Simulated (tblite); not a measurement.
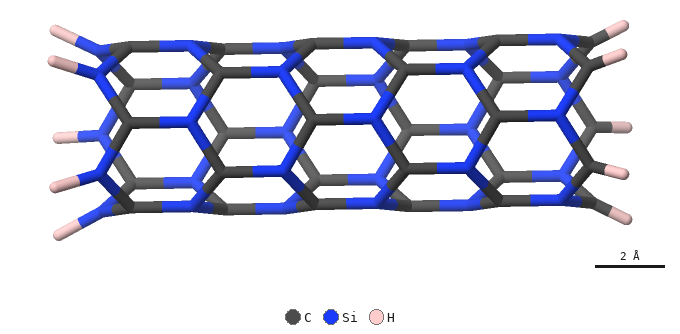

**Figure 1.** The structure as given in the input (stick view, seen at a tilt).

## Geometry relaxation, with input and output: C₃₀H₁₀Si₃₀ (part 1 of 2)

C₃₀H₁₀Si₃₀ ((5,0) SiC nanotube piece), computed with GFN2-xTB geometry optimisation, gas phase (tblite 0.8.0).

Input
```
{"job": {"kind": "relax", "xc": "GFN2-xTB", "basis": "xTB"}, "charge": 0, "multiplicity": 1}
C      2.000000     1.447700    -4.496700
Si     1.991900     1.452100    -6.291200
C      0.767300     2.343100    -7.177900
C     -0.762800     2.349800    -4.501300
Si    -0.763100     2.344200    -6.280900
C     -1.998400     1.449000    -7.181500
C     -2.466000     0.001700    -4.498400
Si    -2.462700     0.002700    -6.282800
C     -1.992400    -1.451600    -7.179300
C     -0.764900    -2.346200    -4.493500
Si    -0.764200    -2.346600    -6.286400
C      0.759600    -2.347400    -7.178900
C      1.991700    -1.448800    -4.490100
Si     1.997300    -1.450100    -6.287000
C      2.463900     0.005100    -7.178700
Si     2.464200     0.000600    -3.594200
C      1.995500     1.451400     0.873400
Si     1.994000     1.446100    -0.917700
C      0.761500     2.347200    -1.808800
Si     0.764900     2.346300    -3.597800
C     -0.764400     2.349200     0.874000
Si    -0.763000     2.346900    -0.916900
C     -1.991700     1.454100    -1.804700
Si    -1.999300     1.445200    -3.602000
C     -2.465600     0.002600     0.873400
Si    -2.472200    -0.000900    -0.914200
C     -1.994400    -1.447200    -1.812000
Si    -1.995700    -1.448900    -3.599300
C     -0.761500    -2.345000     0.870500
Si    -0.761000    -2.345000    -0.913300
C      0.765700    -2.344800    -1.812400
Si     0.760200    -2.344100    -3.600300
C      1.994100    -1.449400     0.870600
Si     1.997200    -1.450800    -0.913000
C      2.467300     0.001800    -1.814600
Si     2.466600     0.002200     1.764200
C      1.994300     1.449600     6.236000
Si     1.996000     1.452000     4.448300
C      0.763200     2.341500     3.556200
Si     0.757300     2.348800     1.768300
C     -0.762200     2.343100     6.243900
Si    -0.756200     2.339800     4.454600
C     -1.990200     1.450500     3.552700
Si    -1.992500     1.449000     1.765300
C     -2.469800     0.001700     6.242500
Si    -2.468000     0.001600     4.447500
C     -1.992700    -1.449400     3.555700
Si    -1.995400    -1.446900     1.769400
C     -0.760500    -2.345000     6.240300
Si    -0.760200    -2.344700     4.452900
C      0.761200    -2.352700     3.559400
Si     0.768700    -2.344100     1.766800
C      1.994700    -1.449900     6.240200
Si     1.991700    -1.451100     4.447900
C      2.466800    -0.000900     3.557800
Si     2.465600     0.003000     7.135300
Si     0.768700     2.339700     7.132800
Si    -1.992400     1.457100     7.134000
Si    -1.995000    -1.450200     7.138700
Si     0.761200    -2.343400     7.133700
H      0.915200     2.829200    -8.141900
H     -2.402000     1.747700    -8.145300
H     -2.404200    -1.747300    -8.142600
H      0.918800    -2.824800    -8.142300
H      2.979600     0.003300    -8.141400
H      3.132000     0.001800     8.410200
H      0.971800     2.986500     8.407700
H     -2.535300     1.842100     8.414800
H     -2.541800    -1.849100     8.403900
H      0.966700    -2.986800     8.414800
```

The first line tells a small driver script what to run in tblite; the rest is the geometry in Å.

Run on 8 CPU threads, shared host.

Launch command:
```bash
OMP_NUM_THREADS=8 python <driver script> task.json out
```

The program's output
```
step      E/eV     max force
  0   -3249.29362    2.920
  1   -3251.19593    1.747
  2   -3255.12481    2.539
  3   -3257.96449    1.628
  4   -3258.33925    0.980
  5   -3258.61676    0.488
  6   -3258.73623    0.603
  7   -3258.86147    0.615
  8   -3258.94603    0.422
  9   -3259.00050    0.283
 10   -3259.02369    0.278
 11   -3259.05682    0.271
 12   -3259.07810    0.204
 13   -3259.08901    0.121
 14   -3259.09338    0.090
 15   -3259.09727    0.102
 16   -3259.10385    0.147
 17   -3259.11420    0.195
 18   -3259.12758    0.179
 19   -3259.14042    0.168
 20   -3259.14980    0.107
 21   -3259.15543    0.084
 22   -3259.15852    0.069
 23   -3259.16049    0.068
 24   -3259.16198    0.051
 25   -3259.16316    0.048
 26   -3259.16403    0.041
 27   -3259.16468    0.034
 28   -3259.16523    0.030
 29   -3259.16580    0.033
 30   -3259.16634    0.034
 31   -3259.16682    0.032
 32   -3259.16721    0.025
 33   -3259.16750    0.020
 34   -3259.16773    0.020
```

Trajectory as extended XYZ (Å, eV, eV/Å), 7 of the 24 frames kept, from step=0 to step=34
```
70
Properties=species:S:1:pos:R:3:forces:R:3 step=0 energy=-3249.29362
C     2.0000    1.4477   -4.4967    1.4170   1.2390  -0.5980
Si    1.9919    1.4521   -6.2912    1.0700   0.5420   0.3860
C     0.7673    2.3431   -7.1779    0.1200   2.2080  -1.9080
C    -0.7628    2.3498   -4.5013   -0.5960   1.6850   0.0050
Si   -0.7631    2.3442   -6.2809   -0.2440   0.8890  -0.5300
C    -1.9984    1.4490   -7.1815   -1.4930   1.3280  -1.6690
C    -2.4660    0.0017   -4.4984   -1.9560  -0.2030  -0.4430
Si   -2.4627    0.0027   -6.2828   -0.9960  -0.1720  -0.3240
C    -1.9924   -1.4516   -7.1793   -1.8200  -1.0060  -1.7520
C    -0.7649   -2.3462   -4.4935   -0.5920  -1.8560  -0.6820
Si   -0.7642   -2.3466   -6.2864   -0.2520  -1.0390   0.1020
C     0.7596   -2.3474   -7.1789    0.7710  -1.8780  -1.6830
C     1.9917   -1.4488   -4.4901    1.6540  -1.0650  -0.8620
Si    1.9973   -1.4501   -6.2870    0.7700  -0.5730   0.0590
C     2.4639    0.0051   -7.1787    2.1570  -0.2710  -1.9160
Si    2.4642    0.0006   -3.5942    0.7840  -0.0150   0.3840
C     1.9955    1.4514    0.8734    1.5060   1.2870  -0.4180
Si    1.9940    1.4461   -0.9177    0.5530   0.5330   0.6150
C     0.7615    2.3472   -1.8088    0.6890   1.9210  -0.5200
Si    0.7649    2.3463   -3.5978    0.1520   0.6530   0.5030
C    -0.7644    2.3492    0.8740   -0.5930   1.9690  -0.5300
Si   -0.7630    2.3469   -0.9169   -0.0840   0.8350   0.7050
C    -1.9917    1.4541   -1.8047   -1.8940   0.8990  -0.8170
Si   -1.9993    1.4452   -3.6020   -0.3530   0.7840   0.9100
C    -2.4656    0.0026    0.8734   -2.0400  -0.1200  -0.4230
Si   -2.4722   -0.0009   -0.9142   -0.6770   0.1120   0.3820
C    -1.9944   -1.4472   -1.8120   -1.5760  -1.2000  -0.3870
Si   -1.9957   -1.4489   -3.5993   -0.6570  -0.4100   0.6540
C    -0.7615   -2.3450    0.8705   -0.5420  -1.8350  -0.0940
Si   -0.7610   -2.3450   -0.9133   -0.1680  -0.6520   0.2490
C     0.7657   -2.3448   -1.8124    0.4900  -1.9120  -0.3530
Si    0.7602   -2.3441   -3.6003    0.1760  -0.8040   0.7520
C     1.9941   -1.4494    0.8706    1.7590  -1.0500  -0.3010
Si    1.9972   -1.4508   -0.9130    0.6220  -0.3160   0.2180
C     2.4673    0.0018   -1.8146    2.0000  -0.2160  -0.1240
Si    2.4666    0.0022    1.7642    0.7480  -0.0480   0.5550
C     1.9943    1.4496    6.2360    1.5350   0.8940   0.4940
Si    1.9960    1.4520    4.4483    0.8070   0.3620  -0.0460
C     0.7632    2.3415    3.5562    0.5570   1.9540  -0.3090
Si    0.7573    2.3488    1.7683    0.4060   0.6310   0.2950
C    -0.7622    2.3431    6.2439   -0.2240   1.7830   0.4290
Si   -0.7562    2.3398    4.4546   -0.3690   0.7680  -0.0560
C    -1.9902    1.4505    3.5527   -1.5750   1.1220  -0.1220
Si   -1.9925    1.4490    1.7653   -0.6420   0.4980   0.4610
C    -2.4698    0.0017    6.2425   -1.6210   0.0190   0.5420
Si   -2.4680    0.0016    4.4475   -0.7950   0.0200   0.1140
C    -1.9927   -1.4494    3.5557   -1.5880  -1.1330  -0.1440
Si   -1.9954   -1.4469    1.7694   -0.4950  -0.5200   0.2490
C    -0.7605   -2.3450    6.2403   -0.6680  -1.5770   0.6040
Si   -0.7602   -2.3447    4.4529   -0.3700  -0.7680  -0.0720
C     0.7612   -2.3527    3.5594    0.6690  -1.9060  -0.4400
Si    0.7687   -2.3441    1.7668   -0.1030  -0.8100   0.4850
C     1.9947   -1.4499    6.2402    1.4350  -0.8910   0.5170
Si    1.9917   -1.4511    4.4479    0.7240  -0.4320   0.0900
C     2.4668   -0.0009    3.5578    1.9630   0.0080  -0.3750
Si    2.4656    0.0030    7.1353    1.1240  -0.1210   0.3630
Si    0.7687    2.3397    7.1328    0.1370   1.2640   0.6050
Si   -1.9924    1.4571    7.1340   -1.2460   0.3750   0.5800
Si   -1.9950   -1.4502    7.1387   -0.9100  -0.5590   0.2350
Si    0.7612   -2.3434    7.1337    0.4480  -1.1870   0.6530
H     0.9152    2.8292   -8.1419   -0.0760  -0.2770   0.3150
H    -2.4020    1.7477   -8.1453    0.1920  -0.1570   0.2500
H    -2.4042   -1.7473   -8.1426    0.2200   0.1650   0.2920
H     0.9188   -2.8248   -8.1423   -0.0900   0.2320   0.2450
H     2.9796    0.0033   -8.1414   -0.3240   0.0020   0.3710
H     3.1320    0.0018    8.4102    0.1870   0.0070   0.7010
H     0.9718    2.9865    8.4077    0.0450   0.1310   0.6050
H    -2.5353    1.8421    8.4148   -0.1120   0.0900   0.6180
H    -2.5418   -1.8491    8.4039   -0.1790  -0.1370   0.7720
H     0.9667   -2.9868    8.4148    0.0320  -0.0940   0.5330
70
Properties=species:S:1:pos:R:3:forces:R:3 step=4 energy=-3258.33925
C     2.1972    1.6033   -4.5113   -0.0930  -0.2460   0.2120
Si    2.1024    1.5244   -6.3701   -0.3650  -0.0770  -0.4160
C     0.8195    2.5521   -7.2185    0.4030   0.0930   0.8880
C    -0.8388    2.5840   -4.5055    0.0550  -0.1340  -0.0870
Si   -0.8022    2.4644   -6.3761    0.0530  -0.1610  -0.0090
C    -2.1664    1.5782   -7.2179   -0.3030   0.0630   0.7950
C    -2.7185   -0.0007   -4.5123    0.2790   0.1080   0.1600
Si   -2.5910   -0.0007   -6.3783    0.2250   0.0750  -0.0630
C    -2.1681   -1.5735   -7.2180   -0.1220  -0.2440   0.8300
C    -0.8417   -2.5890   -4.5141    0.0610   0.2610   0.2870
Si   -0.7999   -2.4687   -6.3734    0.0160   0.2760  -0.2520
C     0.8309   -2.5472   -7.2143   -0.0310  -0.3140   0.7550
C     2.1985   -1.5962   -4.5199   -0.2540   0.1210   0.4120
Si    2.0961   -1.5232   -6.3751   -0.1430   0.1280  -0.2360
C     2.6780   -0.0043   -7.2185    0.2280   0.2080   0.8850
Si    2.5607   -0.0004   -3.6276    0.3130   0.0270  -0.5720
C     2.2147    1.6131    0.9040   -0.0710  -0.1570   0.3480
Si    2.0669    1.5054   -0.9294    0.2960   0.1100  -0.4300
C     0.8488    2.6078   -1.7827   -0.1300  -0.1940   0.1850
Si    0.7881    2.4315   -3.6271    0.1770   0.3430  -0.5860
C    -0.8476    2.6130    0.9023    0.0240  -0.2360   0.4110
Si   -0.7897    2.4370   -0.9321   -0.1770   0.2230  -0.4130
C    -2.2219    1.6067   -1.7823    0.3180   0.0730   0.2540
Si   -2.0647    1.5098   -3.6230   -0.4410  -0.0460  -0.7630
C    -2.7404   -0.0027    0.9025    0.2130   0.0920   0.3970
Si   -2.5590    0.0024   -0.9333   -0.3230  -0.0780  -0.2710
C    -2.2137   -1.6093   -1.7760    0.1080   0.1280   0.0470
Si   -2.0739   -1.5034   -3.6243   -0.2170  -0.2230  -0.6990
C    -0.8440   -2.6027    0.9055    0.0100   0.1290   0.2650
Si   -0.7896   -2.4291   -0.9318   -0.1080  -0.3240  -0.2510
C     0.8447   -2.6073   -1.7768    0.0250   0.1950   0.0630
Si    0.7889   -2.4365   -3.6240    0.1450  -0.2740  -0.7340
C     2.2175   -1.6065    0.9051   -0.2330   0.0160   0.3170
Si    2.0712   -1.5045   -0.9329    0.2270  -0.2150  -0.2400
C     2.7426   -0.0015   -1.7751   -0.2200   0.0950  -0.0120
Si    2.5608    0.0012    1.7476    0.3430   0.0120  -0.2250
C     2.1932    1.5880    6.3277   -0.1590   0.0130   0.0710
Si    2.0944    1.5156    4.4389    0.1350   0.2330   0.1520
C     0.8474    2.6061    3.5891   -0.0260  -0.2480   0.4840
Si    0.7937    2.4373    1.7446   -0.0150   0.3790  -0.1150
C    -0.8316    2.5733    6.3307   -0.1390  -0.1800   0.0980
Si   -0.7957    2.4511    4.4442   -0.0240   0.2840   0.1240
C    -2.2145    1.6067    3.5957    0.1690  -0.0650   0.3480
Si   -2.0738    1.5075    1.7484   -0.2570   0.1790  -0.2090
C    -2.7050    0.0023    6.3275    0.0330  -0.0240   0.0980
Si   -2.5795    0.0005    4.4473   -0.2930  -0.0140   0.0080
C    -2.2160   -1.6059    3.5939    0.1980   0.0590   0.3780
Si   -2.0692   -1.5058    1.7464   -0.3430  -0.1470  -0.0950
C    -0.8362   -2.5697    6.3331    0.0840   0.0720  -0.0200
Si   -0.7978   -2.4536    4.4421   -0.0250  -0.2700   0.1470
C     0.8503   -2.6128    3.5913   -0.1270   0.2240   0.5120
Si    0.7888   -2.4369    1.7487    0.2910  -0.2680  -0.1930
C     2.1871   -1.5897    6.3282   -0.0790   0.0030   0.0710
Si    2.0858   -1.5167    4.4440    0.2140  -0.1980   0.0450
C     2.7414   -0.0036    3.5892   -0.2000   0.0200   0.4950
Si    2.6329   -0.0023    7.1428    0.1100   0.0630  -0.4430
Si    0.8142    2.5044    7.1469    0.1420   0.0020  -0.5840
Si   -2.1368    1.5459    7.1465    0.1100   0.2420  -0.5500
Si   -2.1307   -1.5436    7.1410   -0.0850  -0.1420  -0.3620
Si    0.8157   -2.5055    7.1481   -0.0330  -0.0590  -0.5970
H     0.9241    2.8517   -8.2435   -0.0230  -0.0320  -0.1740
H    -2.4213    1.7604   -8.2440    0.0330  -0.0090  -0.1840
H    -2.4229   -1.7609   -8.2424    0.0210   0.0130  -0.2090
H     0.9248   -2.8466   -8.2401   -0.0010   0.0300  -0.1900
H     3.0021    0.0028   -8.2392   -0.0140  -0.0160  -0.2410
H     3.1629    0.0021    8.5269   -0.0680  -0.0100  -0.0540
H     0.9820    3.0150    8.5236   -0.0120  -0.0480  -0.0010
H    -2.5585    1.8597    8.5287    0.0370  -0.0370  -0.0120
H    -2.5684   -1.8679    8.5227    0.0640   0.0640  -0.0950
H     0.9756   -3.0118    8.5241   -0.0010   0.0320   0.0420
70
Properties=species:S:1:pos:R:3:forces:R:3 step=8 energy=-3258.94603
C     2.1951    1.5910   -4.5192   -0.0410   0.0830  -0.1540
Si    2.0836    1.5164   -6.3859    0.1170   0.0460   0.1810
C     0.8534    2.6231   -7.1556    0.0340   0.4040  -0.0970
C    -0.8385    2.5789   -4.5221    0.0240  -0.0030  -0.0220
Si   -0.7965    2.4536   -6.3837   -0.0490   0.0570   0.0310
C    -2.2324    1.6215   -7.1562   -0.2660   0.2410  -0.0830
C    -2.7080   -0.0003   -4.5206   -0.0420  -0.0240  -0.1250
Si   -2.5768    0.0000   -6.3844   -0.0860   0.0050   0.0520
C    -2.2303   -1.6212   -7.1564   -0.3220  -0.2060  -0.0870
C    -0.8388   -2.5781   -4.5166    0.0080  -0.0530  -0.2150
Si   -0.7976   -2.4521   -6.3836    0.0020  -0.0990   0.1200
C     0.8513   -2.6251   -7.1552    0.1610  -0.3200  -0.0860
C     2.1889   -1.5911   -4.5149    0.0620  -0.0110  -0.2860
Si    2.0855   -1.5134   -6.3852    0.0390  -0.0640   0.1510
C     2.7573    0.0038   -7.1558    0.3960  -0.0910  -0.1160
Si    2.6094    0.0005   -3.6674   -0.0840  -0.0120   0.1860
C     2.2118    1.6082    0.9221   -0.0410   0.0110  -0.2240
Si    2.1117    1.5338   -0.9565   -0.0970  -0.0430   0.2620
C     0.8423    2.5980   -1.7923    0.0320  -0.0020  -0.2410
Si    0.8077    2.4820   -3.6690   -0.0690  -0.1020   0.2290
C    -0.8474    2.6021    0.9233    0.0450   0.0210  -0.2480
Si   -0.8084    2.4841   -0.9550    0.0630  -0.0770   0.2600
C    -2.2088    1.6087   -1.7916   -0.0660  -0.0780  -0.2880
Si   -2.1127    1.5323   -3.6711    0.1300   0.0180   0.3300
C    -2.7328    0.0031    0.9243   -0.0010  -0.0560  -0.2360
Si   -2.6112    0.0007   -0.9530    0.1280   0.0120   0.1820
C    -2.2099   -1.6038   -1.7966    0.0390  -0.0050  -0.1190
Si   -2.1108   -1.5348   -3.6701    0.0440   0.0830   0.2810
C    -0.8443   -2.5988    0.9225    0.0140   0.0250  -0.1780
Si   -0.8054   -2.4817   -0.9529    0.0230   0.1270   0.1470
C     0.8462   -2.5978   -1.7960   -0.0510   0.0040  -0.1440
Si    0.8058   -2.4816   -3.6701   -0.0470   0.0670   0.2930
C     2.2108   -1.6070    0.9213    0.0170   0.0430  -0.1810
Si    2.1126   -1.5349   -0.9542   -0.0810   0.0820   0.1710
C     2.7312    0.0006   -1.7975   -0.0050  -0.0290  -0.0810
Si    2.6155    0.0018    1.7544   -0.1230  -0.0250   0.1400
C     2.1971    1.5955    6.3316    0.1110   0.0370  -0.0430
Si    2.1193    1.5386    4.4509   -0.0110  -0.0390   0.0060
C     0.8458    2.5949    3.6321    0.0100   0.1210  -0.2570
Si    0.8057    2.4900    1.7549    0.0190  -0.1400   0.1060
C    -0.8369    2.5793    6.3341   -0.0130   0.1170  -0.0690
Si   -0.8058    2.4876    4.4526   -0.0090  -0.0300   0.0010
C    -2.2058    1.6063    3.6295   -0.0980   0.0170  -0.1610
Si   -2.1157    1.5394    1.7554    0.0750  -0.0630   0.1220
C    -2.7160    0.0012    6.3362   -0.0870   0.0000  -0.1040
Si   -2.6172    0.0006    4.4509    0.0530   0.0060   0.0510
C    -2.2061   -1.6059    3.6310   -0.1120  -0.0090  -0.1800
Si   -2.1158   -1.5356    1.7575    0.1190   0.0570   0.0550
C    -0.8386   -2.5785    6.3314   -0.0500  -0.0960   0.0010
Si   -0.8072   -2.4892    4.4527   -0.0200   0.0340  -0.0180
C     0.8438   -2.6011    3.6339    0.0720  -0.0900  -0.2690
Si    0.8103   -2.4882    1.7568   -0.0900   0.0970   0.1090
C     2.1955   -1.5956    6.3332    0.0850  -0.0500  -0.0680
Si    2.1173   -1.5394    4.4500   -0.0180   0.0320   0.0480
C     2.7315   -0.0004    3.6326    0.1020  -0.0140  -0.2740
Si    2.6612    0.0000    7.1035    0.0030  -0.0130   0.0470
Si    0.8246    2.5283    7.1027   -0.0150   0.0440   0.1140
Si   -2.1519    1.5662    7.1048   -0.0400  -0.0440   0.0870
Si   -2.1534   -1.5638    7.1054    0.0000   0.0200   0.0020
Si    0.8213   -2.5301    7.1031    0.0260  -0.0220   0.1240
H     0.9185    2.8336   -8.2258   -0.0230  -0.1020   0.2740
H    -2.4067    1.7501   -8.2283    0.0850  -0.0700   0.3070
H    -2.4081   -1.7505   -8.2273    0.0880   0.0640   0.2930
H     0.9195   -2.8308   -8.2278   -0.0400   0.1060   0.3210
H     2.9841    0.0021   -8.2259   -0.1180   0.0040   0.3100
H     3.1504    0.0011    8.5097   -0.0420   0.0000  -0.1300
H     0.9787    3.0032    8.5080   -0.0170  -0.0540  -0.1610
H    -2.5495    1.8527    8.5129    0.0430  -0.0250  -0.1570
H    -2.5581   -1.8590    8.5047    0.0300   0.0170  -0.0980
H     0.9733   -3.0016    8.5121   -0.0210   0.0620  -0.1910
```

Cost: the GFN2-xTB geometry optimisation behind this (70 atoms in its input) took 25 s on 8 threads of Arm Neoverse V1, with a peak memory of 0.16 GiB. The machine was shared with other jobs.
